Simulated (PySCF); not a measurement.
**One shape, several levels: C2H2Cl2 (cis-1,2-Dichloroethene)**

Wanted: a comparison of 4 runs (r2SCAN/pc-0, r2SCAN/pc-1, r2SCAN/aug-pc-1, r2SCAN/pc-2) of C2H2Cl2 (cis-1,2-Dichloroethene). The job is set up through a Python script.

The results are computed with PySCF 2.14.0.

### Step 1. Starting point

The species is C2H2Cl2 (6 atoms), meant as a singlet with charge 0. SMILES: `Cl/C=C\Cl`. The shape is that of a PBE0-D4/def2-TZVP optimisation.

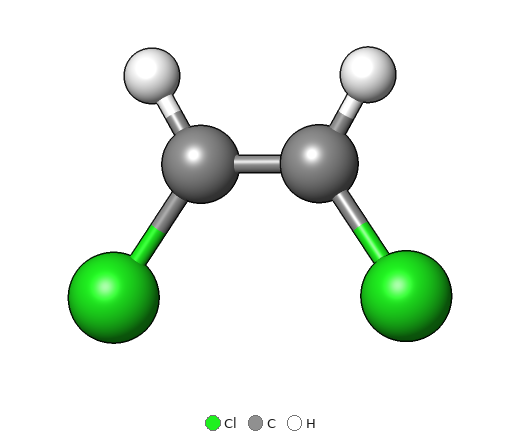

Viewed from a chosen angle; chlorine green, carbon grey, hydrogen white.

### Step 2. The energy at r2SCAN/pc-0 (run 1)

File calc.py:

```python
from pyscf import gto, dft

mol = gto.M(
    atom=[
    ('Cl', (0.715370, -1.874620, -0.448160)),
    ('C', (0.641760, -0.223420, -0.028920)),
    ('C', (-0.475600, 0.475660, 0.100770)),
    ('Cl', (-2.046720, -0.146510, -0.127570)),
    ('H', (1.602850, 0.246110, 0.133560)),
    ('H', (-0.437660, 1.522780, 0.370320)),
],
    basis='pc-0',
    max_memory=1860,
    verbose=3,
    spin=0,
)

mf = dft.RKS(mol, xc='r2scan')
mf.conv_tol = 1e-10
mf.grids.level = 4
mf.kernel()
if not mf.converged:
    mf = mf.newton().run(mf.mo_coeff, mf.mo_occ)

etot = mf.e_tot
print(f'total energy: {etot:.8f} hartree')
```

Launch:

```
OMP_NUM_THREADS=1 python calc.py
```

The log of the run:

```text
converged SCF energy = -997.033823297771
total energy: -997.03382330 hartree
```

It took 7.5 s on 1 thread of Arm Neoverse V2, shared host; peak memory 0.29 GiB.

### Step 3. A single-point energy at r2SCAN/pc-1 (run 2)

File job.py:

```python
from pyscf import gto, dft

mol = gto.M(
    atom='''
Cl       0.715370      -1.874620      -0.448160
C        0.641760      -0.223420      -0.028920
C       -0.475600       0.475660       0.100770
Cl      -2.046720      -0.146510      -0.127570
H        1.602850       0.246110       0.133560
H       -0.437660       1.522780       0.370320
''',
    charge=0,
    basis='pc-1',
    max_memory=1860,
    verbose=3,
)

ks = dft.RKS(mol, xc='r2scan')
ks.grids.level = 4
ks.conv_tol = 1e-10
ks.kernel()
if not ks.converged:
    ks = ks.newton().run(ks.mo_coeff, ks.mo_occ)

e_tot = ks.e_tot
print('Final energy', e_tot)
```

Launch:

```
OMP_NUM_THREADS=1 python job.py
```

The log of the run:

```text
converged SCF energy = -997.652780427009
Final energy -997.652780427009
```

It took 14 s on 1 thread of Arm Neoverse V2, shared host; peak memory 0.38 GiB.

Run 3 isn't shown in full; the table further down has it.

### Step 4. The energy at r2SCAN/pc-2 (run 4)

File run.py:

```python
from pyscf import gto, dft

mol = gto.M(
    atom=[
    ('Cl', (0.715370, -1.874620, -0.448160)),
    ('C', (0.641760, -0.223420, -0.028920)),
    ('C', (-0.475600, 0.475660, 0.100770)),
    ('Cl', (-2.046720, -0.146510, -0.127570)),
    ('H', (1.602850, 0.246110, 0.133560)),
    ('H', (-0.437660, 1.522780, 0.370320)),
],
    basis='pc-2',
    verbose=3,
    spin=0,
    max_memory=1860,
)

myscf = dft.RKS(mol, xc='r2scan')
myscf.grids.level = 4
myscf.conv_tol = 1e-10
myscf.kernel()
if not myscf.converged:
    myscf = myscf.newton().run(myscf.mo_coeff, myscf.mo_occ)

e_tot = myscf.e_tot
print('Final energy', e_tot)
```

Launch:

```
OMP_NUM_THREADS=1 python run.py
```

The log of the run:

```text
converged SCF energy = -997.753924151004
Final energy -997.7539241510044
```

Wall time 47 s (1 thread of Arm Neoverse V2, shared host); peak memory 1.2 GiB.

### Step 5. All runs side by side

| run | level | energy (Eh) | dipole moment (D) | HOMO energy (eV) | LUMO energy (eV) | wall time |
| --- | --- | --- | --- | --- | --- | --- |
| 1 | r2SCAN/pc-0 | -997.033823 | 2.23 | -6.63 | -1.32 | 7.5 s |
| 2 | r2SCAN/pc-1 | -997.652780 | 1.89 | -6.58 | -1.35 | 14 s |
| 3 | r2SCAN/aug-pc-1 | -997.661931 | 1.77 | -6.52 | -1.32 | 29 s |
| 4 | r2SCAN/pc-2 | -997.753924 | 1.85 | -6.48 | -1.33 | 47 s |

Convergence of the dipole moment of singlet C2H2Cl2 with the basis set, against the last point:

```csv
basis set,from the last (D),wall time
pc-0,+0.3824,7.5 s
pc-1,+0.0433,14 s
aug-pc-1,-0.0750,29 s
pc-2,+0.0000,47 s
```

Convergence of the HOMO energy of singlet C2H2Cl2 with the basis set, against the last point:

```
basis set  from the last (eV)  wall time
     pc-0             -0.1511      7.5 s
     pc-1             -0.0959       14 s
 aug-pc-1             -0.0410       29 s
     pc-2             +0.0000       47 s
```

### Step 6. Outcome

| quantity | value |
| --- | --- |
| run 4: total energy | -997.75392 Eh |
| run 4: dipole moment | 1.85 D |
| run 4: HOMO energy | -6.48 eV |
| run 4: LUMO energy | -1.33 eV |
| run 4: HOMO–LUMO gap | 5.15 eV |

In words: For the dipole moment of singlet C2H2Cl2 to stay within 0.1 D of the last point, pc-1 is the first point of the series from which all later ones do (14 s against 47 s). For the HOMO energy of singlet C2H2Cl2 to stay within 0.1 eV of the last point, pc-1 is the first point of the series from which all later ones do (14 s against 47 s). The dipole moment (its size) runs from 1.77 D (r2SCAN/aug-pc-1) to 2.23 D (r2SCAN/pc-0). The HOMO–LUMO gap runs from 5.15 eV (r2SCAN/pc-2) to 5.31 eV (r2SCAN/pc-0). All runs together took 97 s, the longest 47 s.
